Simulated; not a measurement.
# interstitial H in Ti: molecular dynamics

Aim: see whether the interstitial stays in its void or moves on. The start is relaxed first. Runs: 80 steps of 1.5 fs under a Nosé-Hoover thermostat at 600 K; 150 steps of 0.75 fs at constant energy, with velocities drawn for 840 K. The host cell (hcp) has 12 atoms; the extra atom is the last.

Method: DFT PBE, plane waves, PAW, scalar-relativistic, no spin polarisation.

### 1 The starting structure

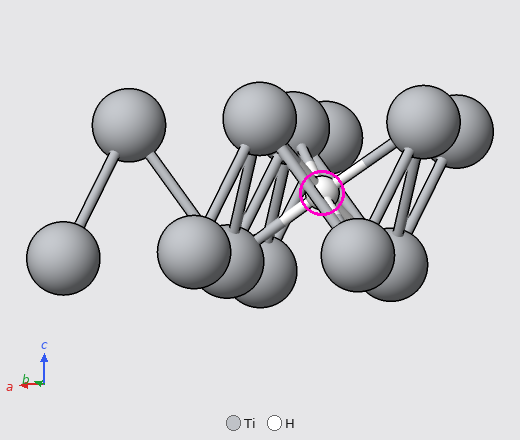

The starting structure, seen from a free direction (titanium light grey, hydrogen white). Each atom of the cell is drawn once, at one copy chosen for all pictures, so bonds across the cell's faces may be missing. Ringed: H13.

As a file:

```cif
data_structure
_symmetry_space_group_name_H-M 'P 1'
_symmetry_Int_Tables_number 1
_cell_length_a 5.9000
_cell_length_b 8.8500
_cell_length_c 4.6846
_cell_angle_alpha 90.000
_cell_angle_beta 90.000
_cell_angle_gamma 120.000
_cell_volume 211.84
loop_
_atom_site_label
_atom_site_type_symbol
_atom_site_fract_x
_atom_site_fract_y
_atom_site_fract_z
_atom_site_occupancy
Ti1 Ti 0.00000 0.00000 0.00000 1
Ti2 Ti 0.16667 0.22222 0.50000 1
Ti3 Ti 0.00000 0.33333 0.00000 1
Ti4 Ti 0.16667 0.55556 0.50000 1
Ti5 Ti 0.00000 0.66667 0.00000 1
Ti6 Ti 0.16667 0.88889 0.50000 1
Ti7 Ti 0.50000 0.00000 0.00000 1
Ti8 Ti 0.66667 0.22222 0.50000 1
Ti9 Ti 0.50000 0.33333 0.00000 1
Ti10 Ti 0.66667 0.55556 0.50000 1
Ti11 Ti 0.50000 0.66667 0.00000 1
Ti12 Ti 0.66667 0.88889 0.50000 1
H1 H 0.84429 0.44703 0.74649 1
```

### 2 Preparing the start

input.yaml

```yaml
crystal:
  lattice:
    - [5.9, 0.0, 0.0]
    - [-4.425, 7.664325, 0.0]
    - [0.0, 0.0, 4.6846]
  atoms:
    - { symbol: Ti, position: [0.0, 0.0, 0.0] }
    - { symbol: Ti, position: [0.1666667, 0.2222222, 0.5] }
    - { symbol: Ti, position: [0.0, 0.3333333, 0.0] }
    - { symbol: Ti, position: [0.1666667, 0.5555556, 0.5] }
    - { symbol: Ti, position: [0.0, 0.6666667, 0.0] }
    - { symbol: Ti, position: [0.1666667, 0.8888889, 0.5] }
    - { symbol: Ti, position: [0.5, 0.0, 0.0] }
    - { symbol: Ti, position: [0.6666667, 0.2222222, 0.5] }
    - { symbol: Ti, position: [0.5, 0.3333333, 0.0] }
    - { symbol: Ti, position: [0.6666667, 0.5555556, 0.5] }
    - { symbol: Ti, position: [0.5, 0.6666667, 0.0] }
    - { symbol: Ti, position: [0.6666667, 0.8888889, 0.5] }
    - { symbol: H, position: [0.8442949, 0.4470286, 0.7464866] }
basis:
  ecutwfc: 420.0
kpoints:
  mp_grid: { grid: [2, 2, 2] }
hamiltonian:
  xc: pbe
scf:
  occupations: { method: fermi_dirac, width: 0.1 }
  lower_state_search: "off"
relax:
  f_tol: 0.08
  max_steps: 25
  adjacent_minimum: "off"
```

The run is started by

```sh
> dft run input.yaml --threads 1 --pin off --max-ram 3072MiB --backend cpu --events-out ev --progress --plain --runs-dir out
```

The program printed:

```text
Warning: RAYON_NUM_THREADS=1 ignored (pool sized by the plan → 1); use --threads N
Engine: dft, aarch64-unknown-linux-gnu
Pseudopotentials: kind: paw
Pseudopotential: Ti, paw, valence charge 12, recommended cutoff 420 eV (normal), Ti.paw
Pseudopotential: H, paw, valence charge 1, recommended cutoff 420 eV (normal), H.paw
Functional definition: PBE
  parameter kappa = 0.804
  parameter beta = 0.06672455060314922
  exchange = pbe_x(kappa = kappa, mu = beta*pi^2/3)
  correlation = pbe_c(beta = beta)
Crystal: 13 atoms, lattice volume = 211.835 Å³
Basis set: ecut = 420 eV, 4161 PW (Γ), exchange–correlation on 80×120×64 points (8 copies of the dense FFT grid, shifted against one another)
Bands: 87, of which v1, the nominal top of the filled ones, is band 73 counted from 1 (72 counted from 0)
Symmetry: 1 space group operations
Space group: P1 (ITA 1), of the structure as read, at distance tolerance 6.0e-5 Å
k-points: 8
Non-local potential: Ti, projectors of the file, l = 0: 3, l = 1: 2, l = 2: 3, l = 3: 1
Non-local potential: H, projectors of the file, l = 0: 2, l = 1: 1
PAW form: soft (Blöchl's): semilocal exchange-correlation on the pseudo side does not see the compensation charge
PAW one-centre angular grid: Ti, 590 points (default); XC on 64 Gauss nodes
PAW one-centre angular grid: H, 110 points (default); XC on 64 Gauss nodes
Initial density: superposition of atomic densities (neutral atoms: chi_scale 0, normalization atom), corrected by the library's trained network
Initial wavefunctions: pseudopotential atomic-orbital guess
Functional: x = pbe(κ = 0.804, μ = 0.2195149727645171), c = pbe(β = 0.06672455060314922)
SCF iter   1: F=—  HF=-30012.194251 eV  |F-HF|=—  |Δ(HF+E_count)|=         —  Δρ=6.39e-3  dr2=1.02e-1  ethr=1.77e-3  ⟨swp⟩=7.2  Hψ=2848  notcnv=0
preconditioner: auto → Kerker (q_TF=auto, 2.561 Å⁻¹)  [metal: Δε(μ)=0.037 eV  Ē_g=2.488 eV  σ=0.100 eV  W_gap=0.09  n_scr=64 (ndim 8)  ℏωp=17.9 eV  f_vac=0.000  D(μ)=14.04/eV (n_scr^D=146)]
SCF iter   2: F=—  HF=-30012.188064 eV  |F-HF|=—  |Δ(HF+E_count)|=   6.19e-3  Δρ=3.23e-3  dr2=1.96e-2  ethr=7.06e-5  ⟨swp⟩=2.2  Hψ=973  notcnv=0
SCF iter   3: F=—  HF=-30012.188374 eV  |F-HF|=—  |Δ(HF+E_count)|=   3.10e-4  Δρ=7.74e-4  dr2=1.10e-3  ethr=1.35e-5  ⟨swp⟩=2.0  Hψ=887  notcnv=0
SCF iter   4: F=—  HF=-30012.188355 eV  |F-HF|=—  |Δ(HF+E_count)|=   1.86e-5  Δρ=1.50e-4  dr2=4.68e-5  ethr=7.56e-7  ⟨swp⟩=2.0  Hψ=912  notcnv=0
iter 5 did not close the SCF: its close was put off for the readings that it lacked (scf_convergence_deferred on its scf_iter line)
SCF iter   5: F=-30012.188351 eV  HF=-30012.188352 eV  |F-HF|=1.03e-6  |Δ(HF+E_count)|=   3.83e-6  Δρ=4.52e-5  dr2=3.27e-6  ethr=3.23e-8  ⟨swp⟩=3.0  Hψ=1451  notcnv=0
SCF iter   6: F=-30012.188352 eV  HF=-30012.188352 eV  |F-HF|=5.54e-8  |Δ(HF+E_count)|=   1.73e-7  Δρ=9.28e-6  dr2=1.37e-7  ethr=2.25e-9  ⟨swp⟩=1.0  Hψ=2259  notcnv=0
SCF 1 converged in 6 iterations: F = -30012.188352 eV  dr2 = 1.37e-7
relax step   1: F+E_penalty+E_count = -30012.18835178 eV  Δ(F+E_penalty+E_count) = +0.000e0 eV  max|allowed force component| = 3.523e-1 eV/Å  Δτ_max = 0.0000 Å  (6 SCF iters, dr2 threshold 1.00e-4 eV, accepted)
Initial density: handed on by an earlier stage of this run
Initial wavefunctions: those handed on with the density
iter 1 solved again at ethr=2.29e-3 eV; its pass at ethr=3.10e-3 eV (dr2=3.31e0 eV) is discarded
SCF iter   1: F=—  HF=-30012.396798 eV  |F-HF|=—  |Δ(HF+E_count)|=         —  Δρ=1.83e-2  dr2=3.21e0  ethr=2.29e-3  ⟨swp⟩=1.0  Hψ=2290  notcnv=0
preconditioner: auto → Kerker (q_TF=auto, 2.561 Å⁻¹)  [metal: Δε(μ)=0.011 eV  Ē_g=2.478 eV  σ=0.100 eV  W_gap=0.03  n_scr=64 (ndim 8)  ℏωp=17.9 eV  f_vac=0.000  D(μ)=13.84/eV (n_scr^D=138)]
SCF iter   2: F=—  HF=-30012.247366 eV  |F-HF|=—  |Δ(HF+E_count)|=   1.49e-1  Δρ=6.48e-3  dr2=5.32e-1  ethr=2.21e-3  ⟨swp⟩=2.1  Hψ=717  notcnv=0
SCF iter   3: F=—  HF=-30012.207453 eV  |F-HF|=—  |Δ(HF+E_count)|=   3.99e-2  Δρ=1.78e-3  dr2=1.91e-2  ethr=3.67e-4  ⟨swp⟩=1.4  Hψ=784  notcnv=0
SCF iter   4: F=—  HF=-30012.204402 eV  |F-HF|=—  |Δ(HF+E_count)|=   3.05e-3  Δρ=4.84e-4  dr2=8.62e-4  ethr=1.32e-5  ⟨swp⟩=2.0  Hψ=972  notcnv=0
SCF iter   5: F=—  HF=-30012.204465 eV  |F-HF|=—  |Δ(HF+E_count)|=   6.31e-5  Δρ=1.53e-4  dr2=9.13e-5  ethr=5.95e-7  ⟨swp⟩=2.0  Hψ=946  notcnv=0
SCF iter   6: F=-30012.204454 eV  HF=-30012.204457 eV  |F-HF|=3.27e-6  |Δ(HF+E_count)|=   8.38e-6  Δρ=4.19e-5  dr2=5.93e-6  ethr=5.35e-9  ⟨swp⟩=2.2  Hψ=2249  notcnv=0
SCF 2 converged in 6 iterations: F = -30012.204454 eV  dr2 = 5.93e-6
relax step   2: F+E_penalty+E_count = -30012.20445351 eV  Δ(F+E_penalty+E_count) = -1.610e-2 eV  max|allowed force component| = 3.570e-1 eV/Å  Δτ_max = 0.0794 Å  (6 SCF iters, dr2 threshold 7.76e-6 eV, accepted)
iter 1 solved again at ethr=5.28e-4 eV; its pass at ethr=3.10e-3 eV (dr2=7.65e-1 eV) is discarded
SCF iter   1: F=—  HF=-30012.277676 eV  |F-HF|=—  |Δ(HF+E_count)|=         —  Δρ=8.80e-3  dr2=7.99e-1  ethr=5.28e-4  ⟨swp⟩=1.2  Hψ=1972  notcnv=0
preconditioner: auto → Kerker (q_TF=auto, 2.561 Å⁻¹)  [metal: Δε(μ)=0.018 eV  Ē_g=2.484 eV  σ=0.100 eV  W_gap=0.05  n_scr=64 (ndim 8)  ℏωp=17.9 eV  f_vac=0.000  D(μ)=14.47/eV (n_scr^D=152)]
SCF iter   2: F=—  HF=-30012.244645 eV  |F-HF|=—  |Δ(HF+E_count)|=   3.30e-2  Δρ=3.13e-3  dr2=1.32e-1  ethr=5.28e-4  ⟨swp⟩=1.0  Hψ=696  notcnv=0
SCF iter   3: F=—  HF=-30012.236394 eV  |F-HF|=—  |Δ(HF+E_count)|=   8.25e-3  Δρ=7.47e-4  dr2=3.18e-3  ethr=9.08e-5  ⟨swp⟩=1.8  Hψ=719  notcnv=0
SCF iter   4: F=—  HF=-30012.236073 eV  |F-HF|=—  |Δ(HF+E_count)|=   3.22e-4  Δρ=1.29e-4  dr2=6.46e-5  ethr=2.19e-6  ⟨swp⟩=2.0  Hψ=931  notcnv=0
SCF iter   5: F=—  HF=-30012.236062 eV  |F-HF|=—  |Δ(HF+E_count)|=   1.05e-5  Δρ=4.54e-5  dr2=8.84e-6  ethr=4.45e-8  ⟨swp⟩=2.0  Hψ=998  notcnv=0
SCF iter   6: F=-30012.236061 eV  HF=-30012.236061 eV  |F-HF|=3.83e-7  |Δ(HF+E_count)|=   1.04e-6  Δρ=1.47e-5  dr2=5.27e-7  ethr=5.49e-9  ⟨swp⟩=4.0  Hψ=1984  notcnv=0
SCF 3 converged in 6 iterations: F = -30012.236061 eV  dr2 = 5.27e-7
relax step   3: F+E_penalty+E_count = -30012.23606097 eV  Δ(F+E_penalty+E_count) = -3.161e-2 eV  max|allowed force component| = 3.950e-2 eV/Å  Δτ_max = 0.0379 Å  (6 SCF iters, dr2 threshold 7.97e-6 eV, accepted)
iter 1 solved again at ethr=3.58e-10 eV; its pass at ethr=3.10e-3 eV (dr2=5.19e-7 eV) is discarded
SCF iter   1: F=—  HF=-30012.235891 eV  |F-HF|=—  |Δ(HF+E_count)|=         —  Δρ=1.45e-5  dr2=5.18e-7  ethr=3.58e-10  ⟨swp⟩=1.2  Hψ=1688  notcnv=0
preconditioner: auto → Kerker (q_TF=auto, 2.561 Å⁻¹)  [metal: Δε(μ)=0.022 eV  Ē_g=2.482 eV  σ=0.100 eV  W_gap=0.06  n_scr=64 (ndim 8)  ℏωp=17.9 eV  f_vac=0.000  D(μ)=13.95/eV (n_scr^D=146)]
SCF iter   2: F=—  HF=-30012.236061 eV  |F-HF|=—  |Δ(HF+E_count)|=   1.70e-4  Δρ=7.42e-6  dr2=1.57e-7  ethr=3.58e-10  ⟨swp⟩=3.0  Hψ=1394  notcnv=0
iter 3 did not close the SCF: its close was put off for the readings that it lacked (scf_convergence_deferred on its scf_iter line)
SCF iter   3: F=-30012.236061 eV  HF=-30012.236061 eV  |F-HF|=1.07e-8  |Δ(HF+E_count)|=   2.90e-8  Δρ=2.71e-6  dr2=2.34e-8  ethr=1.09e-10  ⟨swp⟩=2.1  Hψ=820  notcnv=0
iter 4 did not close the SCF: its close was put off for the readings that it lacked (scf_convergence_deferred on its scf_iter line)
SCF iter   4: F=-30012.236061 eV  HF=-30012.236061 eV  |F-HF|=8.22e-10  |Δ(HF+E_count)|=   5.26e-9  Δρ=4.12e-7  dr2=1.01e-9  ethr=1.62e-11  ⟨swp⟩=2.0  Hψ=891  notcnv=0
iter 5 did not close the SCF: its close was put off for the readings that it lacked (scf_convergence_deferred on its scf_iter line)
SCF iter   5: F=-30012.236061 eV  HF=-30012.236061 eV  |F-HF|=5.82e-11  |Δ(HF+E_count)|=  1.31e-10  Δρ=1.17e-7  dr2=7.75e-11  ethr=1.00e-12  ⟨swp⟩=1.9  Hψ=805  notcnv=0
SCF iter   6: F=-30012.236061 eV  HF=-30012.236061 eV  |F-HF|=3.64e-12  |Δ(HF+E_count)|=  3.64e-12  Δρ=3.23e-8  dr2=2.80e-12  ethr=1.00e-12  ⟨swp⟩=1.0  Hψ=1424  notcnv=0
SCF 4 converged in 6 iterations: F = -30012.236061 eV  dr2 = 2.80e-12
relax step   4: F+E_penalty+E_count = -30012.23606123 eV  Δ(F+E_penalty+E_count) = -2.538e-7 eV  max|allowed force component| = 3.955e-2 eV/Å  Δτ_max = 0.0000 Å  (6 SCF iters, accepted)
SCF converged after 6 iterations
Free energy (F): -30012.236061 eV
Harris-Foulkes:  -30012.236061 eV  (|F-HF|=3.64e-12)
Internal energy: -30011.744822 eV  (E = F + TS)
E sigma→0 (E₀):  -30011.990442 eV
Entropy (-TS):   -0.491239 eV (-37.788 meV/atom)
Fermi energy:    13.132679 eV
--- Per-component energies (eV) ---
  E_band       = -1907.137964
  E_kinetic    = 3281.626077
  E_local      = -9824.285452  (includes V_loc(G=0)·N_el)
  E_nonlocal   = 98.682260
  E_hartree    = 4031.308758
  E_xc         = -1178.523587
  E_vxc        = -1474.801812  (∫ρ·V_xc dr)
  E_paw        = -12571.452757  (= ΣΔE_a)
  E_vpaw       = -2050.976874  (= ΣTr[D̂ρ^β])
  E_aug_tail   = 0.000271  (compensation charges beyond the density's cutoff)
  E_ewald      = -13849.100392
  E_smearing   = -0.491239  (= −TS)
  E_closure    = -0.000000  (closes the sum)
  Σ components = -30012.236061   (vs F -30012.236061, Δ=0.00e0)
--- Forces (eV/Å), atoms counted from 1 ---
  atom   1  Ti     0.00178913    -0.01368271     0.00508840
  atom   2  Ti    -0.01559439     0.01108257    -0.00674866
  atom   3  Ti     0.01436708    -0.02036749     0.00394809
  atom   4  Ti     0.00544082     0.02080346    -0.01631174
  atom   5  Ti     0.00904971    -0.00412160    -0.00821909
  atom   6  Ti    -0.01431855    -0.00215100    -0.01033459
  atom   7  Ti     0.01337196     0.00084237     0.00847270
  atom   8  Ti    -0.00991651     0.01010885     0.01360406
  atom   9  Ti     0.03955117    -0.00144045    -0.01145609
  atom  10  Ti    -0.00724160     0.01221210     0.00683191
  atom  11  Ti    -0.00192074    -0.01303827     0.00955581
  atom  12  Ti    -0.00391765     0.01078289    -0.00190443
  atom  13  H     -0.03066047    -0.01103061     0.00747397
  max |Σ_I F_I| component: 3.43e-7 eV/Å
--- Relaxed structure (4 steps of the walk, 4 accepted, 0 SCFs on fresh bases) ---
  F+E_penalty+E_count = -30012.23606123 eV   max|allowed force component| = 3.955e-2 eV/Å
  atoms:
    - { symbol: Ti, position: [0.0031774414244834315, 0.0005059984249552353, 0.0010262023844986232] }
    - { symbol: Ti, position: [0.16616849350125307, 0.2218974044421432, 0.4983546871259951] }
    - { symbol: Ti, position: [0.005131216178634296, 0.33033549174178756, 0.00017827821865418054] }
    - { symbol: Ti, position: [0.17358717240295493, 0.5594288664996031, 0.49896688011741486] }
    - { symbol: Ti, position: [0.004692913422620182, 0.6703104158861803, -0.0022789459667499445] }
    - { symbol: Ti, position: [0.16888165375254394, 0.891329041583961, 0.4979096236594912] }
    - { symbol: Ti, position: [0.4992368375593697, -0.0021027956793831936, 0.0015194161078655973] }
    - { symbol: Ti, position: [0.6634901064518802, 0.21883408200661722, 0.5016735615615443] }
    - { symbol: Ti, position: [0.4932941206110908, 0.3295459270244937, 0.00129815150408204] }
    - { symbol: Ti, position: [0.662750508087309, 0.558988992042181, 0.49912215739826377] }
    - { symbol: Ti, position: [0.5025163107920897, 0.6674016160370374, 0.0011928485979674742] }
    - { symbol: Ti, position: [0.6648976601766848, 0.8887793546723995, 0.4982191749222599] }
    - { symbol: H, position: [0.836470665639086, 0.4451076053180248, 0.7493045643687135] }
```

Wall time 25 s (1 thread of Arm Neoverse V2, shared host); peak memory 0.5 GiB.

Step by step:

```tsv
step	energy from step 1 (eV/cell)	largest force component (eV/Å)
1	0.0000	0.3523
2	-0.0161	0.3570
3	-0.0477	0.0395
4	-0.0477	0.0396
```

Step 1 is the start. Step 4 solves the same geometry again.

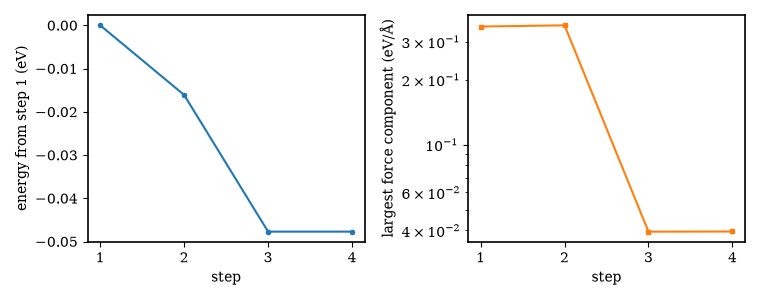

Energy and largest force along the relaxation.

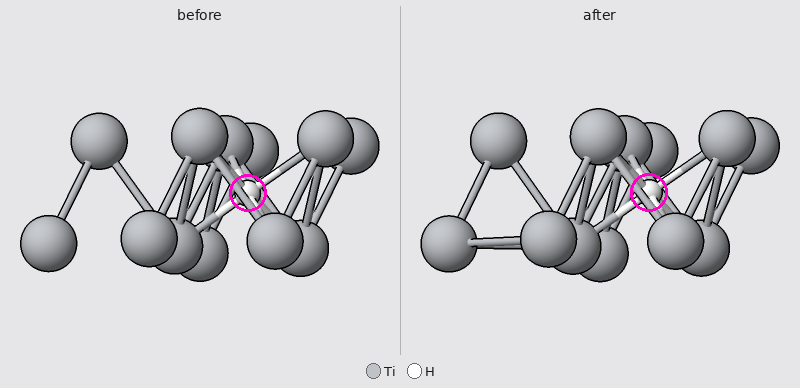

The structure before (left) and after (right), drawn at the same scale. Each atom of the cell is drawn once, at one copy chosen for all pictures, so bonds across the cell's faces may be missing.

Largest move: Ti3, 0.05 Å.

### 3 Run 1

80 steps of 1.5 fs under a Nosé-Hoover thermostat at 600 K, from the relaxed start.

input.yaml

```yaml
crystal:
  lattice:
    - [5.9, 0.0, 0.0]
    - [-4.425, 7.664325, 0.0]
    - [0.0, 0.0, 4.6846]
  atoms:
    - { symbol: Ti, position: [0.00317744, 0.000506, 0.0010262] }
    - { symbol: Ti, position: [0.16616849, 0.2218974, 0.49835469] }
    - { symbol: Ti, position: [0.00513122, 0.33033549, 0.00017828] }
    - { symbol: Ti, position: [0.17358717, 0.55942887, 0.49896688] }
    - { symbol: Ti, position: [0.00469291, 0.67031042, -0.00227895] }
    - { symbol: Ti, position: [0.16888165, 0.89132904, 0.49790962] }
    - { symbol: Ti, position: [0.49923684, -0.0021028, 0.00151942] }
    - { symbol: Ti, position: [0.66349011, 0.21883408, 0.50167356] }
    - { symbol: Ti, position: [0.49329412, 0.32954593, 0.00129815] }
    - { symbol: Ti, position: [0.66275051, 0.55898899, 0.49912216] }
    - { symbol: Ti, position: [0.50251631, 0.66740162, 0.00119285] }
    - { symbol: Ti, position: [0.66489766, 0.88877935, 0.49821917] }
    - { symbol: H, position: [0.83647067, 0.44510761, 0.74930456] }
basis:
  ecutwfc: 420.0
kpoints:
  mp_grid: { grid: [2, 2, 2] }
hamiltonian:
  xc: pbe
scf:
  occupations: { method: fermi_dirac, width: 0.1 }
  lower_state_search: "off"
md:
  timestep: 1.5
  n_steps: 80
  ensemble: nvt_nose_hoover
  temperature: 600.0
  initial_velocities: maxwell_boltzmann
  seed: 874220
  nose_hoover: { tau: 50.0, chain_length: 3 }
```

The run is started by

```sh
> dft run input.yaml --threads 1 --pin off --max-ram 3072MiB --backend cpu --events-out ev --progress --plain --runs-dir out
```

The program printed, shortened:

```text
Warning: md: disabling space-group detection — thermal motion breaks the input geometry's symmetry, so no spatial operation reduces the k-mesh or symmetrises the density; time reversal is kept, so that k and −k are solved as one point where they differ and the mesh holds both, and exact [...]
Warning: RAYON_NUM_THREADS=1 ignored (pool sized by the plan → 1); use --threads N
[...]
[... 3 set-up lines as earlier in the session ...]
[...]
md step    10: t =    15.00 fs  T =   441.2 K  F+E_penalty+E_count = -30011.98492842 eV  E_kin = 0.684404 eV  conserved = -30011.30484720 eV  (7 SCF iters)
[...]
md step    15: t =    22.50 fs  T =   316.5 K  F+E_penalty+E_count = -30011.78095806 eV  E_kin = 0.490934 eV  conserved = -30011.30476771 eV  (3 SCF iters)
[...]
md step    18: t =    27.00 fs  T =   230.0 K  F+E_penalty+E_count = -30011.63762491 eV  E_kin = 0.356828 eV  conserved = -30011.30436529 eV  (3 SCF iters)
md step    19: t =    28.50 fs  T =   206.3 K  F+E_penalty+E_count = -30011.59750734 eV  E_kin = 0.319925 eV  conserved = -30011.30432884 eV  (3 SCF iters)
```

### 4 More of the same log: dynamics from the start

Output, continued, shortened:

```text
md step    20: t =    30.00 fs  T =   186.1 K  F+E_penalty+E_count = -30011.56294622 eV  E_kin = 0.288612 eV  conserved = -30011.30434614 eV  (6 SCF iters)
[...]
md step    35: t =    52.50 fs  T =   166.6 K  F+E_penalty+E_count = -30011.46679788 eV  E_kin = 0.258351 eV  conserved = -30011.30466588 eV  (3 SCF iters)
[...]
  atom   4  Ti    -0.80316410     0.16674750    -0.32181952
  atom   5  Ti    -0.31613402    -0.08257610     0.50082918
  atom   6  Ti    -0.02496799    -0.28888309    -0.70664273
  atom   7  Ti    -0.86790836     1.22499595     0.32830309
  atom   8  Ti     0.51611486    -0.76586871     0.01722816
[...]
--- MD trajectory: 80 steps, t = 0.0 → 120.0 fs ---
  final state: T = 311.9 K   F+E_penalty+E_count = -30011.28448453 eV   E_kin = 0.483721 eV
  conserved energy: peak-to-peak 1.341e-3 eV (1.031e-4 eV/atom) over 120.0 fs
```

Wall time 6.5 min (1 thread of Arm Neoverse V2, shared host); peak memory 0.57 GiB.

### 5 The trajectory

One step in 4; energies are changes from step 0; msd is the mean square displacement from the start, the centre of mass held:

```tsv
time (fs)	T (K)	potential energy change (meV/atom)	conserved energy change (meV/atom)	msd H (Å²)	msd Ti (Å²)
0.0	600	0.0	0.00	0.000	0.000
6.0	557	5.2	0.04	0.019	0.001
12.0	479	14.7	0.05	0.025	0.004
18.0	399	24.6	0.03	0.003	0.008
24.0	286	38.8	0.06	0.016	0.014
30.0	186	51.8	0.08	0.039	0.019
36.0	134	59.0	0.06	0.031	0.023
42.0	104	63.8	0.08	0.021	0.026
48.0	118	63.5	0.08	0.010	0.028
54.0	185	57.6	0.05	0.004	0.029
60.0	255	52.2	0.07	0.034	0.028
66.0	348	44.5	0.07	0.041	0.027
72.0	452	35.7	0.04	0.011	0.026
78.0	503	33.0	0.05	0.014	0.025
84.0	515	34.5	0.08	0.031	0.025
90.0	532	35.1	0.05	0.009	0.027
96.0	504	41.0	0.06	0.006	0.029
102.0	440	51.0	0.10	0.029	0.032
108.0	396	58.4	0.07	0.041	0.035
114.0	342	67.1	0.10	0.073	0.038
120.0	312	73.2	0.10	0.099	0.040
```

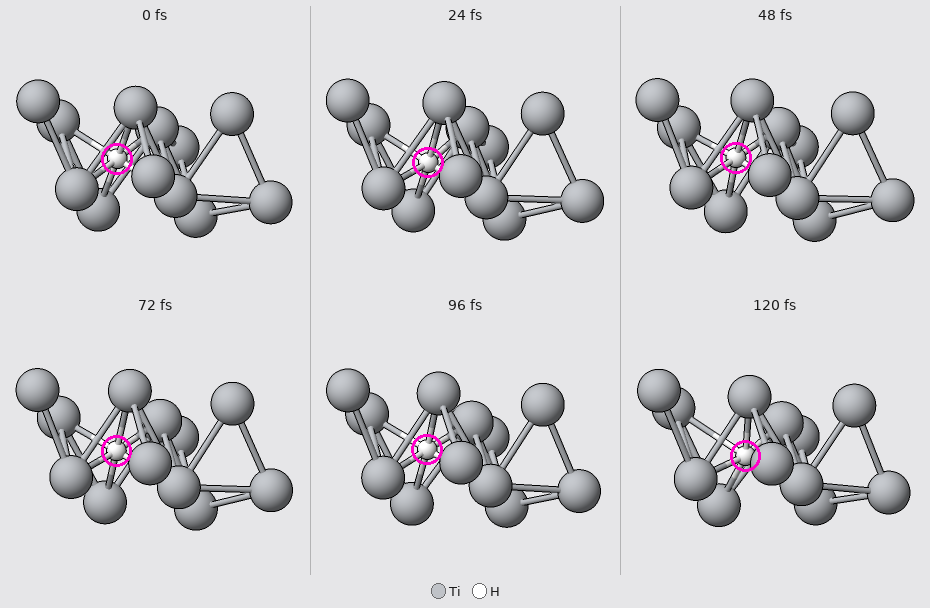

The system at six times, viewed from a free direction. Each atom of the cell is drawn once, at one copy chosen for all pictures, so bonds across the cell's faces may be missing. Atoms are followed across the cell's faces. Sticks are the contacts of the first frame, kept unless stretched by 40 %.

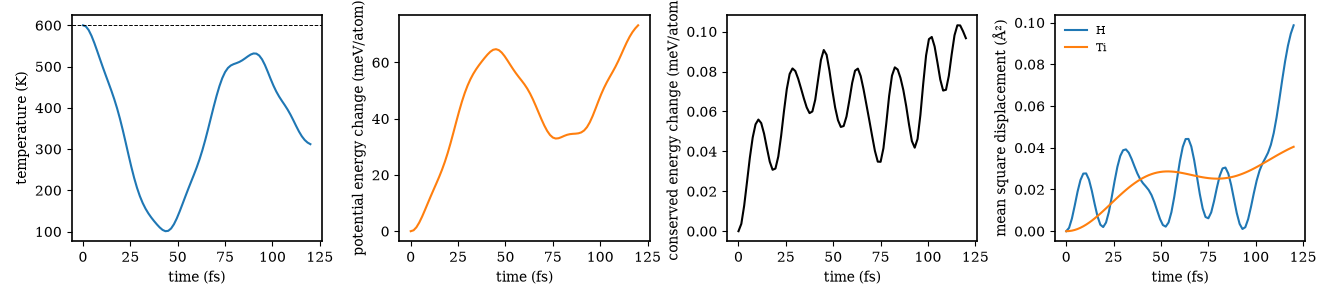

Time series of the run, each on its own scale. The dashed line is the set temperature.

(Continued in part 2 of 2.)
